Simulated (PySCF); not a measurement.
# C11H13N: NMR shifts at several levels of theory

How much do the NMR shifts of C11H13N (`C#Cc1cc2c(n1C)CCCC2`) depend on the level of theory, and what does each level cost?

Programs: PySCF 2.14.0, with density-fitted response routines of our own. Each step states its level of theory. These are calculated values for one molecule in the gas phase, unless marked as measured. Atoms count from 0, in the outputs and in this text.

### Step 1. Starting geometry

25 atoms, charge 0, multiplicity 1; geometry from: GFN2-xTB.

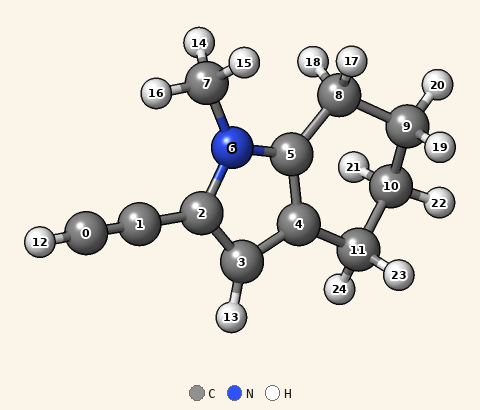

The starting geometry (carbon grey, nitrogen blue, hydrogen white), atoms numbered.

### Step 2. Relaxing the molecule at PBE0-D3(BJ)/def2-SVP

The job: settings as JSON, then the geometry in Å.

```
{"job": {"xc": "PBE0", "basis": "def2-SVP", "d3": "d3bj", "grid": 1, "kind": "geom"}, "charge": 0, "multiplicity": 1}
C      4.080360    -0.702540    -0.453830
C      2.884990    -0.612900    -0.355480
C      1.493600    -0.499790    -0.239550
C      0.519810    -1.463210    -0.429360
C     -0.720260    -0.848420    -0.191300
C     -0.468360     0.466440     0.130890
N      0.875070     0.676580     0.106110
C      1.533530     1.919300     0.383570
C     -1.490360     1.490150     0.480540
C     -2.873420     0.958440     0.092440
C     -3.046930    -0.495100     0.533590
C     -2.102280    -1.411600    -0.246770
H      5.120210    -0.797980    -0.549420
H      0.694520    -2.484670    -0.705300
H      1.244480     2.295330     1.367970
H      1.272980     2.673290    -0.364860
H      2.611140     1.760710     0.362650
H     -1.291070     2.434620    -0.035320
H     -1.459860     1.694180     1.557780
H     -2.987550     1.013980    -0.992320
H     -3.646560     1.582440     0.545350
H     -2.828400    -0.573740     1.600960
H     -4.081420    -0.807960     0.378470
H     -2.433670    -1.479460    -1.288960
H     -2.119210    -2.422590     0.166970
```

The program printed:

```text
step   0  E = -480.79976074  max force = 0.020978
step   1  E = -480.80219578  max force = 0.005711
step   2  E = -480.80212841  max force = 0.007145
step   3  E = -480.80241773  max force = 0.002254
step   4  E = -480.80247034  max force = 0.000412
step   5  E = -480.80248147  max force = 0.001060
step   6  E = -480.80250207  max force = 0.000768
step   7  E = -480.80250988  max force = 0.000273
optimisation converged
```

Run time: 2.6 min. Hardware: 8 threads of Intel Xeon Platinum 8259CL at 2.50GHz (Skylake/Cascade Lake), shared host.

Relaxation path: (the energy doesn't fall at every step)

```csv
step,energy from step 0 (eV),largest force component (eV/Å)
0,0.0000,1.0787
1,-0.0663,0.2937
2,-0.0644,0.3674
3,-0.0723,0.1159
4,-0.0737,0.0212
5,-0.0740,0.0545
6,-0.0746,0.0395
7,-0.0748,0.0140
```

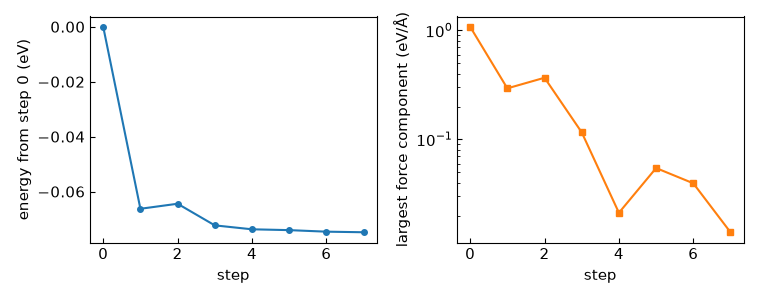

Energy and largest force along the relaxation.

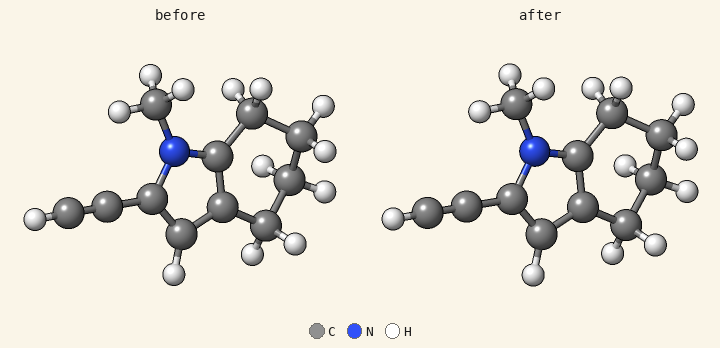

The geometry before (left) and after (right).

Distances of close pairs at the start and the end, largest changes first:

```csv
bond,before (Å),after (Å),change (Å)
C0–H12,1.049,1.074,+0.025
C3–H13,1.072,1.088,+0.015
C0–C1,1.203,1.216,+0.014
C10–H21,1.092,1.105,+0.012
C1–C2,1.401,1.413,+0.012
C9–H19,1.092,1.104,+0.012
C2–N6,1.373,1.385,+0.012
C4–C5,1.377,1.388,+0.011
```

The final coordinates are the input of the step that follows.

```csv
at the end point,value
point group (found at 0.08 Å tolerance),C1
"rotational constants (GHz, main isotopes)","2.182, 0.633, 0.503"
dipole moment (D),2.17
```

### Step 3. Nuclear shieldings: PBE0/pcSseg-1

The job: settings as JSON, then the geometry in Å.

```
{"job": {"kind": "nmr", "xc": "PBE0", "basis": "pcSseg-1", "pop": false}, "charge": 0, "multiplicity": 1}
C      4.122420    -0.703344    -0.467889
C      2.913263    -0.616183    -0.368514
C      1.509172    -0.512320    -0.250954
C      0.524093    -1.478465    -0.431897
C     -0.724776    -0.862978    -0.189571
C     -0.467802     0.463390     0.127980
N      0.880148     0.672132     0.095124
C      1.536443     1.921824     0.371570
C     -1.488617     1.488931     0.481631
C     -2.880119     0.969999     0.111382
C     -3.074028    -0.488660     0.520143
C     -2.115260    -1.416534    -0.226753
H      5.188737    -0.790843    -0.558507
H      0.713968    -2.514168    -0.705303
H      1.266182     2.295455     1.371022
H      1.268970     2.687596    -0.373786
H      2.621948     1.766172     0.337117
H     -1.289300     2.446271    -0.030205
H     -1.445636     1.712487     1.565167
H     -3.017896     1.056530    -0.980676
H     -3.649271     1.606914     0.574999
H     -2.901011    -0.583919     1.606983
H     -4.116319    -0.796393     0.341240
H     -2.451391    -1.529706    -1.274155
H     -2.142580    -2.428688     0.208671
```

Method: GIAO PBE0/pcSseg-1 NMR shielding, non-relativistic, gas phase.

The program printed:

```text
coarse grid: 21072 points
cycle   1  E = -480.9088612332  dE =  2.037e+00  |g| = 5.148e-01  |ddm| = 4.941e+00
cycle   2  E = -480.8689431615  dE =  3.992e-02  |g| = 6.713e-01  |ddm| = 1.303e+00
cycle   3  E = -480.9755900446  dE = -1.066e-01  |g| = 1.615e-01  |ddm| = 7.859e-01
cycle   4  E = -480.9815609654  dE = -5.971e-03  |g| = 4.394e-02  |ddm| = 1.986e-01
cycle   5  E = -480.9819008679  dE = -3.399e-04  |g| = 2.347e-02  |ddm| = 5.411e-02
cycle   6  E = -480.9820230494  dE = -1.222e-04  |g| = 7.661e-03  |ddm| = 2.265e-02
cycle   7  E = -480.9820372226  dE = -1.417e-05  |g| = 1.697e-03  |ddm| = 7.354e-03
cycle   8  E = -480.9820379149  dE = -6.923e-07  |g| = 3.962e-04  |ddm| = 2.050e-03
final grid: 204120 points
cycle   9  E = -481.0543743802  dE = -6.555e-05  |g| = 8.692e-03  |ddm| = 8.896e-02
cycle  10  E = -481.0543699703  dE =  4.410e-06  |g| = 9.698e-03  |ddm| = 1.997e-02
cycle  11  E = -481.0543941069  dE = -2.414e-05  |g| = 1.659e-03  |ddm| = 1.096e-02
cycle  12  E = -481.0543947626  dE = -6.557e-07  |g| = 5.348e-04  |ddm| = 1.888e-03
cycle  13  E = -481.0543948239  dE = -6.126e-08  |g| = 2.051e-04  |ddm| = 5.590e-04
cycle  14  E = -481.0543948336  dE = -9.738e-09  |g| = 7.073e-05  |ddm| = 2.538e-04
cycle  15  E = -481.0543948348  dE = -1.169e-09  |g| = 1.706e-05  |ddm| = 8.437e-05
cycle  16  E = -481.0543948349  dE = -6.958e-11  |g| = 3.775e-06  |ddm| = 2.233e-05
converged SCF energy = -481.0543948349

GIAO shielding tensors (ppm)
atom      isotropic    diamagn.    paramagn.     s11        s22        s33       span
  0 C       93.662     260.944    -167.283     20.791     65.698    194.496    173.706
  1 C      105.106     244.317    -139.211      7.067     11.538    296.713    289.645
  2 C       67.448     255.470    -188.022      7.086     74.401    120.857    113.771
  3 C       62.344     250.254    -187.909    -13.552     53.421    147.163    160.714
  4 C       61.858     265.751    -203.892     -3.748     35.457    153.866    157.614
  5 C       50.757     259.046    -208.290    -15.471     39.647    128.094    143.566
  6 N       88.064     337.861    -249.797     -9.911    105.284    168.818    178.728
  7 C      153.797     243.264     -89.466    133.197    144.939    183.257     50.060
  8 C      159.811     244.723     -84.912    153.552    161.332    164.550     10.998
  9 C      158.957     246.133     -87.176    155.055    157.811    164.003      8.949
 10 C      158.517     246.878     -88.361    156.005    158.773    160.774      4.769
 11 C      158.989     241.969     -82.980    154.818    157.558    164.593      9.775
 12 H       27.730      33.192      -5.462     23.672     24.385     35.132     11.459
 13 H       24.780      33.242      -8.462     21.689     25.685     26.966      5.277
 14 H       28.251      28.912      -0.661     23.100     26.865     34.789     11.689
 15 H       28.208      28.720      -0.512     23.355     26.293     34.976     11.621
 16 H       27.156      28.144      -0.988     20.920     28.778     31.772     10.852
 17 H       28.876      29.790      -0.914     22.877     29.222     34.530     11.653
 18 H       28.868      29.633      -0.765     23.625     28.080     34.900     11.274
 19 H       29.712      29.594       0.117     25.444     28.070     35.621     10.177
 20 H       29.427      27.360       2.067     23.917     27.855     36.510     12.593
 21 H       29.853      29.659       0.194     25.985     27.945     35.629      9.644
 22 H       29.513      26.995       2.518     24.096     27.676     36.768     12.672
 23 H       28.782      28.680       0.102     23.942     27.234     35.171     11.229
 24 H       28.809      28.749       0.060     23.065     27.999     35.364     12.299
```

Run time: 58 s. Hardware: 8 threads of Intel Xeon Platinum 8259CL at 2.50GHz (Skylake/Cascade Lake), shared host.

The references, computed at this level on geometries of the same kind, shield at (ppm): ¹H TMS 31.27, ¹³C TMS 184.4, ¹⁵N NH3 265.7. Their shielding less the atom's gives the shift. The references are single molecules in the gas phase, so shifts against H2O, NH3, PH3, H3PO4 or CFCl3 are not on the usual liquid scales and can be off by tens of ppm. Atoms listed in one row are averaged.

```csv
atoms,environment,σ (ppm),δ (ppm),δ scaled to CDCl3
C5,substituted aromatic carbon next to a ring nitrogen,50.8,133.7,129.3
C4,substituted aromatic carbon,61.9,122.5,118.5
C3,aromatic CH,62.3,122.1,118.0
C2,substituted aromatic carbon next to a ring nitrogen,67.4,117.0,113.1
C0,terminal alkyne carbon,93.7,90.7,87.6
C1,alkyne carbon,105.1,79.3,76.5
C7,methyl carbon bonded to N,153.8,30.6,29.2
C10,sp3 CH2 in a ring,158.5,25.9,24.6
C9,sp3 CH2 in a ring,159.0,25.5,24.2
C11,sp3 CH2 on an aromatic ring,159.0,25.4,24.2
C8,sp3 CH2 on an aromatic ring,159.8,24.6,23.4
H13,hydrogen on an aromatic CH,24.78,6.49,6.36
H12,hydrogen on a terminal alkyne carbon,27.73,3.54,3.57
"H14, H15, H16",hydrogen on a methyl carbon bonded to N,27.87,3.40,3.43
"H23, H24",hydrogen on an sp3 CH2 on an aromatic ring,28.80,2.47,2.56
"H17, H18",hydrogen on an sp3 CH2 on an aromatic ring,28.87,2.39,2.49
"H19, H20",hydrogen on an sp3 CH2 in a ring,29.57,1.70,1.82
"H21, H22",hydrogen on an sp3 CH2 in a ring,29.68,1.58,1.72
N6,pyrrole-type ring nitrogen,88.1,177.6,–
```

The scaled column applies a straight-line fit of computed shieldings to shifts measured in CDCl3 (root-mean-square error 0.21 ppm for H, 2.0 ppm for C).

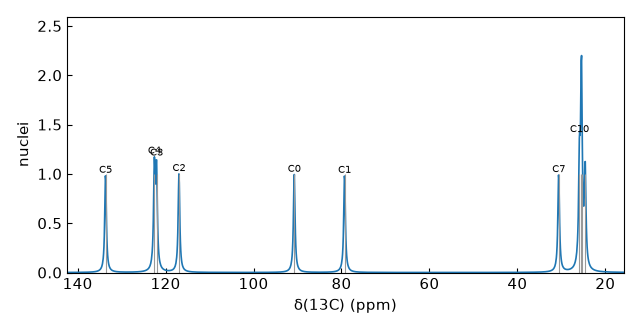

¹³C lines at the computed shifts, without couplings. Lines are broadened to a width of 0.44 ppm (Lorentzian).

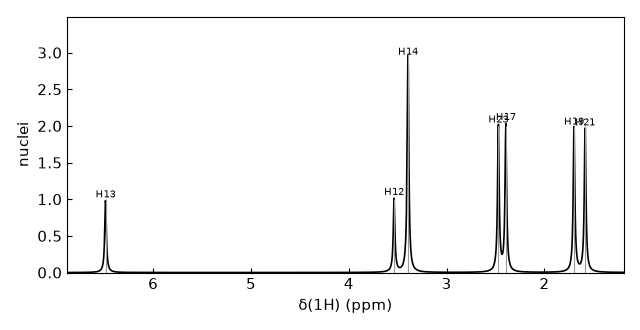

¹H lines at the computed shifts, without couplings. Lines are broadened to a width of 0.02 ppm (Lorentzian).

Ring of atoms C2, C3, C4, C5, N6: NICS(0) -13.0, NICS(1) -10.5, NICS(1)zz -24.7 ppm (means of both faces).

Ring of atoms C4, C5, C8, C9, C10, C11: NICS(0) -1.0, NICS(1) -1.9, NICS(1)zz 3.6 ppm (means of both faces).

### Step 4. Nuclear shieldings: PBE/pcSseg-1

Settings changed since step 3:

```diff
@@ -1,2 +1,2 @@
-{"job": {"kind": "nmr", "xc": "PBE0", "basis": "pcSseg-1", "pop": false}, "charge": 0, "multiplicity": 1}
+{"job": {"kind": "nmr", "xc": "PBE", "basis": "pcSseg-1", "pop": false}, "charge": 0, "multiplicity": 1}
 C      4.122420    -0.703344    -0.467889
```

With the program's defaults for keys left out, this is: GIAO PBE/pcSseg-1 NMR shielding, non-relativistic, gas phase.

The program printed:

```text
coarse grid: 21072 points
cycle   1  E = -480.7556407713  dE =  1.565e+00  |g| = 7.386e-01  |ddm| = 5.041e+00
cycle   2  E = -480.4969643772  dE =  2.587e-01  |g| = 1.234e+00  |ddm| = 2.170e+00
cycle   3  E = -480.8759923314  dE = -3.790e-01  |g| = 3.527e-01  |ddm| = 1.626e+00
cycle   4  E = -480.9073434482  dE = -3.135e-02  |g| = 7.097e-02  |ddm| = 4.369e-01
cycle   5  E = -480.9084337243  dE = -1.090e-03  |g| = 2.866e-02  |ddm| = 1.026e-01
cycle   6  E = -480.9086081750  dE = -1.745e-04  |g| = 9.654e-03  |ddm| = 3.673e-02
cycle   7  E = -480.9086286557  dE = -2.048e-05  |g| = 4.641e-03  |ddm| = 1.427e-02
cycle   8  E = -480.9086336381  dE = -4.982e-06  |g| = 1.414e-03  |ddm| = 5.628e-03
final grid: 204120 points
cycle   9  E = -481.0083434405  dE = -7.480e-05  |g| = 1.606e-02  |ddm| = 1.196e-01
cycle  10  E = -481.0082285457  dE =  1.149e-04  |g| = 2.656e-02  |ddm| = 4.438e-02
cycle  11  E = -481.0083968882  dE = -1.683e-04  |g| = 7.473e-03  |ddm| = 3.145e-02
cycle  12  E = -481.0084112191  dE = -1.433e-05  |g| = 1.490e-03  |ddm| = 7.788e-03
cycle  13  E = -481.0084116915  dE = -4.724e-07  |g| = 6.590e-04  |ddm| = 1.898e-03
cycle  14  E = -481.0084118069  dE = -1.154e-07  |g| = 1.665e-04  |ddm| = 7.642e-04
cycle  15  E = -481.0084118140  dE = -7.087e-09  |g| = 3.315e-05  |ddm| = 2.075e-04
cycle  16  E = -481.0084118142  dE = -2.060e-10  |g| = 1.619e-05  |ddm| = 4.106e-05
converged SCF energy = -481.0084118142

GIAO shielding tensors (ppm)
atom      isotropic    diamagn.    paramagn.     s11        s22        s33       span
  0 C       92.051     259.612    -167.560     20.248     66.046    189.860    169.611
  1 C       99.213     243.314    -144.101      4.923      8.035    284.680    279.757
  2 C       65.586     256.542    -190.956     12.669     69.889    114.201    101.532
  3 C       61.020     249.166    -188.146    -10.924     52.884    141.102    152.026
  4 C       58.279     264.884    -206.605     -3.408     30.719    147.527    150.935
  5 C       49.457     258.963    -209.506    -11.248     37.722    121.896    133.143
  6 N       83.555     337.337    -253.782     -9.191    101.850    158.007    167.198
  7 C      149.252     243.862     -94.611    127.497    140.416    179.841     52.344
  8 C      153.659     246.711     -93.052    146.903    155.276    158.798     11.895
  9 C      152.774     246.616     -93.842    148.046    151.675    158.600     10.554
 10 C      152.381     247.428     -95.047    149.164    152.595    155.382      6.218
 11 C      152.556     244.025     -91.469    147.904    150.793    158.971     11.067
 12 H       27.752      33.568      -5.816     23.942     24.622     34.691     10.748
 13 H       24.877      33.576      -8.698     22.107     25.553     26.973      4.866
 14 H       28.172      29.050      -0.878     23.214     26.782     34.521     11.307
 15 H       28.118      28.831      -0.714     23.444     26.219     34.691     11.247
 16 H       27.101      28.219      -1.118     21.112     28.785     31.406     10.293
 17 H       28.730      30.015      -1.285     23.045     29.159     33.985     10.939
 18 H       28.712      29.929      -1.216     23.657     27.988     34.492     10.836
 19 H       29.595      29.893      -0.298     25.405     28.157     35.224      9.819
 20 H       29.291      26.976       2.315     24.034     27.939     35.900     11.866
 21 H       29.730      30.032      -0.302     25.927     28.023     35.239      9.312
 22 H       29.382      26.542       2.840     24.227     27.766     36.153     11.926
 23 H       28.621      28.867      -0.246     23.910     27.239     34.715     10.805
 24 H       28.664      28.822      -0.159     23.201     28.019     34.771     11.570
```

It took 44 s on 8 threads of Intel Xeon Platinum 8259CL at 2.50GHz (Skylake/Cascade Lake), shared host.

Key values: δ C5 130.6, C4 121.8, C3 119.0, C2 114.4, H13 6.32, H12 3.45 ppm.

### Step 5. NMR shieldings: wB97X-D/pcSseg-1

Settings changed since step 4:

```diff
@@ -1,2 +1,2 @@
-{"job": {"kind": "nmr", "xc": "PBE", "basis": "pcSseg-1", "pop": false}, "charge": 0, "multiplicity": 1}
+{"job": {"kind": "nmr", "xc": "wB97X-D", "basis": "pcSseg-1", "pop": false}, "charge": 0, "multiplicity": 1}
 C      4.122420    -0.703344    -0.467889
```

Method: GIAO wB97X-D/pcSseg-1 NMR shielding, non-relativistic, gas phase.

The program printed:

```text
coarse grid: 21072 points
cycle   1  E = -481.3278392597  dE =  2.593e+00  |g| = 4.095e-01  |ddm| = 4.963e+00
cycle   2  E = -481.3499676990  dE = -2.213e-02  |g| = 3.524e-01  |ddm| = 8.541e-01
cycle   3  E = -481.3767274326  dE = -2.676e-02  |g| = 9.762e-02  |ddm| = 3.876e-01
cycle   4  E = -481.3787383647  dE = -2.011e-03  |g| = 3.605e-02  |ddm| = 1.206e-01
cycle   5  E = -481.3790267362  dE = -2.884e-04  |g| = 1.073e-02  |ddm| = 3.801e-02
cycle   6  E = -481.3790525588  dE = -2.582e-05  |g| = 3.017e-03  |ddm| = 1.087e-02
cycle   7  E = -481.3790550256  dE = -2.467e-06  |g| = 9.933e-04  |ddm| = 3.653e-03
final grid: 204120 points
cycle   8  E = -481.4586597016  dE = -3.355e-04  |g| = 6.135e-03  |ddm| = 1.171e-01
cycle   9  E = -481.4586629766  dE = -3.275e-06  |g| = 5.997e-03  |ddm| = 1.557e-02
cycle  10  E = -481.4586701326  dE = -7.156e-06  |g| = 9.864e-04  |ddm| = 5.128e-03
cycle  11  E = -481.4586703450  dE = -2.124e-07  |g| = 5.278e-04  |ddm| = 1.787e-03
cycle  12  E = -481.4586704145  dE = -6.954e-08  |g| = 7.770e-05  |ddm| = 6.355e-04
cycle  13  E = -481.4586704166  dE = -2.087e-09  |g| = 3.759e-05  |ddm| = 1.816e-04
cycle  14  E = -481.4586704171  dE = -4.511e-10  |g| = 9.943e-06  |ddm| = 6.749e-05
converged SCF energy = -481.4586704171

GIAO shielding tensors (ppm)
atom      isotropic    diamagn.    paramagn.     s11        s22        s33       span
  0 C       93.826     261.416    -167.590     19.557     63.552    198.367    178.810
  1 C      106.297     247.255    -140.958      5.691     10.670    302.531    296.840
  2 C       66.393     256.731    -190.338      1.441     76.639    121.098    119.657
  3 C       61.128     251.650    -190.522    -17.284     52.857    147.811    165.095
  4 C       61.508     266.315    -204.807     -6.733     37.048    154.208    160.940
  5 C       49.313     260.000    -210.687    -20.007     40.113    127.832    147.838
  6 N       88.423     337.852    -249.429    -12.041    106.311    170.998    183.038
  7 C      153.482     243.137     -89.655    133.710    144.099    182.636     48.926
  8 C      160.640     244.829     -84.189    154.781    161.588    165.551     10.770
  9 C      159.493     245.877     -86.384    155.927    158.338    164.214      8.287
 10 C      159.047     246.571     -87.523    156.834    159.275    161.032      4.198
 11 C      159.866     241.926     -82.060    156.057    158.203    165.338      9.282
 12 H       27.907      32.880      -4.973     23.716     24.452     35.552     11.836
 13 H       24.857      33.035      -8.178     21.767     25.688     27.114      5.347
 14 H       28.387      29.181      -0.794     23.248     27.068     34.845     11.597
 15 H       28.346      29.000      -0.654     23.502     26.503     35.033     11.531
 16 H       27.286      28.461      -1.175     21.046     28.932     31.879     10.833
 17 H       29.068      30.014      -0.946     23.046     29.431     34.727     11.682
 18 H       29.073      29.900      -0.827     23.850     28.335     35.034     11.185
 19 H       29.858      29.724       0.134     25.610     28.210     35.756     10.146
 20 H       29.583      27.299       2.285     24.062     27.994     36.694     12.632
 21 H       30.001      29.793       0.208     26.148     28.092     35.763      9.615
 22 H       29.665      26.895       2.770     24.233     27.809     36.953     12.721
 23 H       28.986      28.828       0.158     24.178     27.445     35.336     11.159
 24 H       28.997      28.810       0.187     23.241     28.182     35.568     12.327
```

Wall time 70 s (8 threads of Intel Xeon Platinum 8259CL at 2.50GHz (Skylake/Cascade Lake), shared host).

In short: δ C5 135.2, C3 123.4, C4 123.0, C2 118.1, H13 6.52, H12 3.47 ppm.

[end of part 1 of 2]
